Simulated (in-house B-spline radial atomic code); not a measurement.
# Eu²⁶⁺: binding energies from hole states

Aim: the cost of two holes at once in Eu²⁶⁺, against the sum of the two single holes.

The numbers are computed with in-house B-spline radial atomic code version 1 (Dirac-Hartree-Fock, average of configuration, Fermi nucleus, basis-set limit), except any that are marked as measured or tabulated.

### Step 1. The atom as given

| Property | Result |
| --- | --- |
| element | europium (Z = 63) |
| charge | +26 |
| electrons | 37 |
| configuration | [Kr] 4d1 |
| Hamiltonian | Dirac-Coulomb |
| nucleus | Fermi, rms radius 5.112 fm |

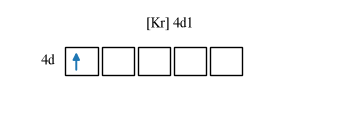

Outer shells as boxes.

The boxes draw the filling by Hund's rule, which heavy ions in jj coupling don't follow; these runs average over all states of the configuration.

The run's settings:

```ini
Z = 63
electrons = 37.0
configuration = [Kr] 4d1
hamiltonian = dirac
method = hf
spin_polarised = False
nucleus = fermi
rms_radius = 5.1115
mass_number = 153
atomic_mass = 152.921236789
speed_of_light = 137.035999084
```

This reference run was done before. Its total energy is -10531.247180 hartree, and its levels are (the highest eight at most):

| orbital | occupation | energy (eV) | <r> (bohr) |
| --- | --- | --- | --- |
| 3p3/2 | 4 | -2343.39 | 0.2479 |
| 3d3/2 | 4 | -2025.04 | 0.2203 |
| 3d5/2 | 6 | -1995.27 | 0.2241 |
| 4s1/2 | 2 | -1118.66 | 0.5206 |
| 4p1/2 | 2 | -1035.86 | 0.5238 |
| 4p3/2 | 4 | -997.60 | 0.5429 |
| 4d3/2 | 0.4 | -879.44 | 0.5420 |
| 4d5/2 | 0.6 | -871.69 | 0.5476 |

Single holes known from earlier runs (ΔSCF): 1s 49608.0 eV, 2s 8965.71 eV, 2p1/2 8526.16 eV, 3s 2662.69 eV, 3p1/2 2474.90 eV, 3d5/2 1987.98 eV, 4s 1117.90 eV, 4p1/2 1035.04 eV, 4p3/2 996.86 eV.

### Step 2. The 2p1/2 and 3d5/2 holes

In configurations, a minus sign after the shell means j = l − 1/2 and a plus sign j = l + 1/2; the count of electrons follows.

Changes to the settings of step 1:

```diff
@@ -1,4 +1,4 @@
 Z = 63
-electrons = 37.0
-configuration = [Kr] 4d1
+electrons = 35.0
+configuration = 1s2 2s2 2p-1 2p+4 3s2 3p6 3d-4 3d+5 4s2 4p6 4d1
 hamiltonian = dirac
```

Main fields of the result record, rounded:

```text
{
  "status": "converged",
  "scf [iteration, energy, orbital gradient]": [
    [1, -10030.8639412, 5.92],
    [2, -10135.5629853, 1.46],
    [3, -10139.756056, 0.582],
    [4, -10140.4475012, 0.23],
    [5, -10140.5758323, 0.0499],
    [6, -10140.58118, 0.00056],
    [7, -10140.581181, 3.08e-05],
    [8, -10140.581181, 4.13e-07]
  ],
  "energy [hartree]": {"total": -10140.581181, "kinetic": 11033.3312272, "nuclear": -23514.7995775, "coulomb": 2525.16298841, "exact_exchange": -184.275819005},
  "breit [hartree]": {"gaunt": 9.852414, "retardation": -1.019309, "frequency_dependence": -0.1470523},
  "qed [hartree]": {"self_energy": 7.693916, "uehling": -1.220236, "wichmann_kroll": 0.03752506},
  "recoil [hartree]": 0.02538401,
  "total_with_corrections [hartree]": -10125.3585393,
  "orbitals [hartree, bohr; first row names the columns]": [
    ["name", "occ", "eps", "<r>"],
    ["1s1/2", 2.0, -1842.1922, 0.022299],
    ["2s1/2", 2.0, -342.14301, 0.093906],
    ["2p1/2", 1.0, -328.21013, 0.078951],
    ["2p3/2", 4.0, -303.2858, 0.085042],
    ["3s1/2", 2.0, -105.26116, 0.24198],
    ["3p1/2", 2.0, -98.56383, 0.23094],
    ["3p3/2", 4.0, -93.302951, 0.24266],
    ["3d3/2", 4.0, -82.151608, 0.21417],
    ["3d5/2", 5.0, -81.101481, 0.21739],
    ["4s1/2", 2.0, -45.335594, 0.50469],
    ["4p1/2", 2.0, -42.283967, 0.50556],
    ["4p3/2", 4.0, -40.791192, 0.52334],
    ["4d3/2", 0.4, -36.480429, 0.51689],
    ["4d5/2", 0.6, -36.164223, 0.52229]
  ],
  "sum_r [bohr^k]": {"-1": 373.2618, "1": 9.145632, "2": 3.779055},
  "energy_minus_base [hartree]": 390.665999,
  "energy_minus_base_with_corrections [hartree]": 389.773998
}
```

Wall time 0.59 s (1 thread, shared host).

energy_minus_base is the energy less that of the reference run.

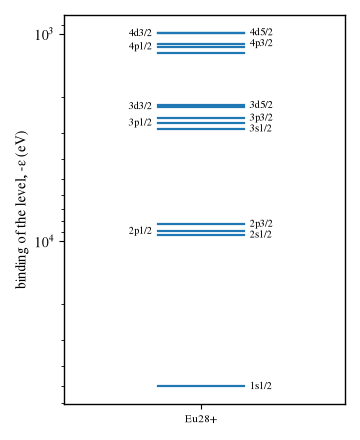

Orbital energies of this run on a logarithmic scale.

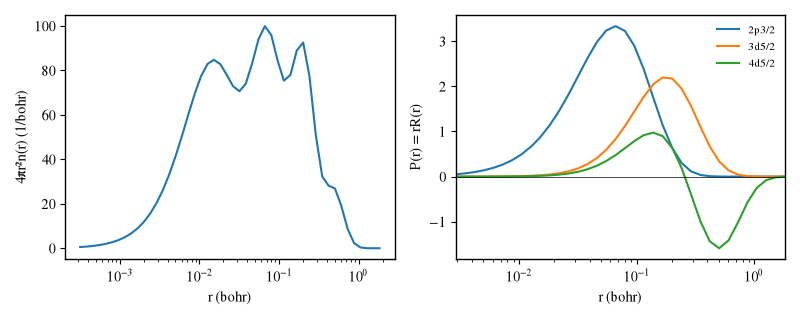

Radial density (left) and the radial functions of 2p3/2, 3d5/2, 4d5/2 (right).

On the record's full grid the radial density has clear maxima near r = 0.015, 0.066, 0.20 bohr.

### Step 3. The 3p1/2 and 4p1/2 holes

Changes to the settings of step 2:

```diff
@@ -2,3 +2,3 @@
 electrons = 35.0
-configuration = 1s2 2s2 2p-1 2p+4 3s2 3p6 3d-4 3d+5 4s2 4p6 4d1
+configuration = 1s2 2s2 2p6 3s2 3p-1 3p+4 3d10 4s2 4p-1 4p+4 4d1
 hamiltonian = dirac
```

From the record:

```text
{
  "status": "converged",
  "scf [iteration, energy, orbital gradient]": [
    [1, -10305.1485394, 25.3],
    [2, -10367.1136465, 42.4],
    [3, -10357.8405967, 4.44],
    [4, -10396.5739208, 2.34],
    [5, -10399.602584, 0.826],
    [6, -10400.2572986, 0.5],
    [7, -10400.3803008, 0.27],
    [8, -10400.4157883, 0.0117],
    [9, -10400.4159464, 0.00302],
    [10, -10400.4159478, 0.000912],
    [11, -10400.4159481, 0.000199],
    [12, -10400.4159481, 4.92e-05],
    [13, -10400.4159481, 1.58e-05],
    [14, -10400.4159481, 2.58e-06],
    [15, -10400.4159481, 8.28e-07],
    [16, -10400.4159481, 2.15e-08]
  ],
  "energy [hartree]": {"total": -10400.4159481, "kinetic": 11329.9045238, "nuclear": -24180.5892336, "coulomb": 2646.792499, "exact_exchange": -196.523737386},
  "breit [hartree]": {"gaunt": 10.64975, "retardation": -1.108236, "frequency_dependence": -0.1483916},
  "qed [hartree]": {"self_energy": 7.678047, "uehling": -1.219804, "wichmann_kroll": 0.03752584},
  "recoil [hartree]": 0.02486755,
  "total_with_corrections [hartree]": -10384.5021931,
  "orbitals [hartree, bohr; first row names the columns]": [
    ["name", "occ", "eps", "<r>"],
    ["1s1/2", 2.0, -1832.2168, 0.022312],
    ["2s1/2", 2.0, -336.58562, 0.094333],
    ["2p1/2", 2.0, -320.496, 0.07913],
    ["2p3/2", 4.0, -296.79235, 0.085655],
    ["3s1/2", 2.0, -102.93404, 0.2447],
    ["3p1/2", 1.0, -91.120821, 0.22081],
    ["3p3/2", 4.0, -91.201103, 0.24598],
    ["3d3/2", 4.0, -79.497167, 0.21803],
    ["3d5/2", 6.0, -78.65419, 0.2218],
    ["4s1/2", 2.0, -44.58309, 0.51072],
    ["4p1/2", 1.0, -47.190598, 0.52483],
    ["4p3/2", 4.0, -40.16682, 0.53035],
    ["4d3/2", 0.4, -35.745517, 0.52585],
    ["4d5/2", 0.6, -35.586009, 0.53061]
  ],
  "sum_r [bohr^k]": {"-1": 383.8299, "1": 8.827611, "2": 3.590011},
  "energy_minus_base [hartree]": 130.831232,
  "energy_minus_base_with_corrections [hartree]": 130.630345
}
```

It took 0.95 s on 1 thread, shared host.

### Step 4. The 3s and 4p3/2 holes

Changes to the settings of step 3:

```diff
@@ -2,3 +2,3 @@
 electrons = 35.0
-configuration = 1s2 2s2 2p6 3s2 3p-1 3p+4 3d10 4s2 4p-1 4p+4 4d1
+configuration = 1s2 2s2 2p6 3s1 3p6 3d10 4s2 4p-2 4p+3 4d1
 hamiltonian = dirac
```

From the record:

```text
{
  "status": "converged",
  "scf [iteration, energy, orbital gradient]": [
    [1, -10299.6610109, 6.15],
    [2, -10390.055158, 1.34],
    [3, -10394.0824381, 0.521],
    [4, -10394.7278021, 0.203],
    [5, -10394.8418906, 0.0446],
    [6, -10394.8474577, 0.000766],
    [7, -10394.847459, 2.02e-05],
    [8, -10394.847459, 6.44e-07],
    [9, -10394.847459, 2.46e-08]
  ],
  "energy [hartree]": {"total": -10394.847459, "kinetic": 11326.0544269, "nuclear": -24177.0648669, "coulomb": 2652.38116468, "exact_exchange": -196.218183626},
  "breit [hartree]": {"gaunt": 10.74222, "retardation": -1.119725, "frequency_dependence": -0.1466094},
  "qed [hartree]": {"self_energy": 7.582559, "uehling": -1.206401, "wichmann_kroll": 0.03712733},
  "recoil [hartree]": 0.0245578,
  "total_with_corrections [hartree]": -10378.9337272,
  "orbitals [hartree, bohr; first row names the columns]": [
    ["name", "occ", "eps", "<r>"],
    ["1s1/2", 2.0, -1831.7386, 0.022315],
    ["2s1/2", 2.0, -336.21372, 0.094445],
    ["2p1/2", 2.0, -320.44326, 0.079024],
    ["2p3/2", 4.0, -296.47108, 0.085692],
    ["3s1/2", 1.0, -103.21936, 0.24569],
    ["3p1/2", 2.0, -96.027047, 0.23429],
    ["3p3/2", 4.0, -90.839772, 0.2466],
    ["3d3/2", 4.0, -79.586509, 0.21823],
    ["3d5/2", 6.0, -78.459626, 0.22195],
    ["4s1/2", 2.0, -44.501533, 0.51044],
    ["4p1/2", 2.0, -41.605164, 0.51244],
    ["4p3/2", 3.0, -40.147842, 0.53035],
    ["4d3/2", 0.4, -35.839228, 0.52579],
    ["4d5/2", 0.6, -35.466702, 0.53129]
  ],
  "sum_r [bohr^k]": {"-1": 383.7738, "1": 8.805544, "2": 3.570096},
  "energy_minus_base [hartree]": 136.399721,
  "energy_minus_base_with_corrections [hartree]": 136.198811
}
```

Run time: 0.63 s. Hardware: 1 thread, shared host.

### Step 5. The 2s and 4s holes

Changes to the settings of step 4:

```diff
@@ -2,3 +2,3 @@
 electrons = 35.0
-configuration = 1s2 2s2 2p6 3s1 3p6 3d10 4s2 4p-2 4p+3 4d1
+configuration = 1s2 2s1 2p6 3s2 3p6 3d10 4s1 4p6 4d1
 hamiltonian = dirac
```

From the record:

```text
{
  "status": "converged",
  "scf [iteration, energy, orbital gradient]": [
    [1, -10050.0564544, 7.09],
    [2, -10152.7338124, 2.82],
    [3, -10157.6711823, 1.03],
    [4, -10158.4356301, 0.412],
    [5, -10158.5715426, 0.116],
    [6, -10158.577969, 0.0453],
    [7, -10158.5779634, 0.0137],
    [8, -10158.5779653, 0.000675],
    [9, -10158.5779653, 0.000148],
    [10, -10158.5779653, 5.81e-05],
    [11, -10158.5779653, 1e-05],
    [12, -10158.5779653, 2.51e-06],
    [13, -10158.5779653, 4.7e-08]
  ],
  "energy [hartree]": {"total": -10158.5779653, "kinetic": 11040.1039948, "nuclear": -23597.912617, "coulomb": 2586.15069293, "exact_exchange": -186.920036019},
  "breit [hartree]": {"gaunt": 10.2833, "retardation": -1.087293, "frequency_dependence": -0.1527775},
  "qed [hartree]": {"self_energy": 7.23944, "uehling": -1.152747, "wichmann_kroll": 0.0355042},
  "recoil [hartree]": 0.0238037,
  "total_with_corrections [hartree]": -10143.3887348,
  "orbitals [hartree, bohr; first row names the columns]": [
    ["name", "occ", "eps", "<r>"],
    ["1s1/2", 2.0, -1837.9297, 0.022316],
    ["2s1/2", 1.0, -338.09656, 0.095597],
    ["2p1/2", 2.0, -324.09614, 0.078645],
    ["2p3/2", 4.0, -299.88416, 0.085268],
    ["3s1/2", 2.0, -103.76346, 0.24366],
    ["3p1/2", 2.0, -97.255277, 0.23248],
    ["3p3/2", 4.0, -92.010288, 0.24426],
    ["3d3/2", 4.0, -80.700983, 0.21576],
    ["3d5/2", 6.0, -79.535614, 0.2195],
    ["4s1/2", 1.0, -47.249552, 0.50665],
    ["4p1/2", 2.0, -41.741962, 0.50995],
    ["4p3/2", 4.0, -40.24346, 0.52843],
    ["4d3/2", 0.4, -36.048041, 0.52244],
    ["4d5/2", 0.6, -35.732828, 0.5279]
  ],
  "sum_r [bohr^k]": {"-1": 374.5804, "1": 8.913904, "2": 3.607331},
  "energy_minus_base [hartree]": 372.669215,
  "energy_minus_base_with_corrections [hartree]": 371.743803
}
```

It took 0.82 s on 1 thread, shared host.

### Step 6. The 1s and 1s holes

Changes to the settings of step 5:

```diff
@@ -2,3 +2,3 @@
 electrons = 35.0
-configuration = 1s2 2s1 2p6 3s2 3p6 3d10 4s1 4p6 4d1
+configuration = 2s2 2p6 3s2 3p6 3d10 4s2 4p6 4d1
 hamiltonian = dirac
```

From the record:

```text
{
  "status": "converged",
  "scf [iteration, energy, orbital gradient]": [
    [1, -6707.16518809, 6.17],
    [2, -6839.05715418, 1.67],
    [3, -6845.42586793, 0.658],
    [4, -6846.44370218, 0.256],
    [5, -6846.62310515, 0.0568],
    [6, -6846.63189219, 0.000553],
    [7, -6846.63189302, 2.58e-05],
    [8, -6846.63189302, 5.79e-07]
  ],
  "energy [hartree]": {"total": -6846.63189302, "kinetic": 7325.20584136, "nuclear": -16380.3073109, "coulomb": 2368.77119441, "exact_exchange": -160.301617906},
  "breit [hartree]": {"gaunt": 3.224588, "retardation": -0.2739673, "frequency_dependence": -0.007123557},
  "qed [hartree]": {"self_energy": 1.49405, "uehling": -0.1925676, "wichmann_kroll": 0.005935517},
  "recoil [hartree]": 0.01904773,
  "total_with_corrections [hartree]": -6842.36192996,
  "orbitals [hartree, bohr; first row names the columns]": [
    ["name", "occ", "eps", "<r>"],
    ["2s1/2", 2.0, -351.62969, 0.092348],
    ["2p1/2", 2.0, -340.35604, 0.076467],
    ["2p3/2", 4.0, -313.75242, 0.083179],
    ["3s1/2", 2.0, -106.91452, 0.2388],
    ["3p1/2", 2.0, -100.84308, 0.22663],
    ["3p3/2", 4.0, -95.121437, 0.23865],
    ["3d3/2", 4.0, -83.222922, 0.2107],
    ["3d5/2", 6.0, -81.939735, 0.21457],
    ["4s1/2", 2.0, -45.754062, 0.50013],
    ["4p1/2", 2.0, -42.852809, 0.49893],
    ["4p3/2", 4.0, -41.230878, 0.51774],
    ["4d3/2", 0.4, -36.719241, 0.51278],
    ["4d5/2", 0.6, -36.375282, 0.51848]
  ],
  "sum_r [bohr^k]": {"-1": 260.0066, "1": 9.27133, "2": 3.74914},
  "energy_minus_base [hartree]": 3684.61529,
  "energy_minus_base_with_corrections [hartree]": 3672.77061
}
```

Wall time 0.51 s (1 thread, shared host).

### Step 7. Binding energies

| two holes | ΔSCF (eV) | less the two single holes (eV) |
| --- | --- | --- |
| 2p1/2 and 3d5/2 | 10630.6 | 116.42 |
| 3p1/2 and 4p1/2 | 3560.10 | 50.16 |
| 3s and 4p3/2 | 3711.63 | 52.08 |
| 2s and 4s | 10140.8 | 57.24 |
| 1s and 1s | 100263.5 | 1047.44 |

Two holes cost more than the sum of each, because the second electron leaves a more charged ion. The excess runs from 50.2 eV (3p1/2 and 4p1/2) to 1047.4 eV (1s and 1s); it tends to be largest where both holes are compact. Two partly filled shells share a symmetry and can mix in the average, which may lower the energy, in these hole states: 2p1/2 and 3d5/2; 3p1/2 and 4p1/2; 2s and 4s; 3d5/2. Values are for the free ion, measured from the vacuum level.
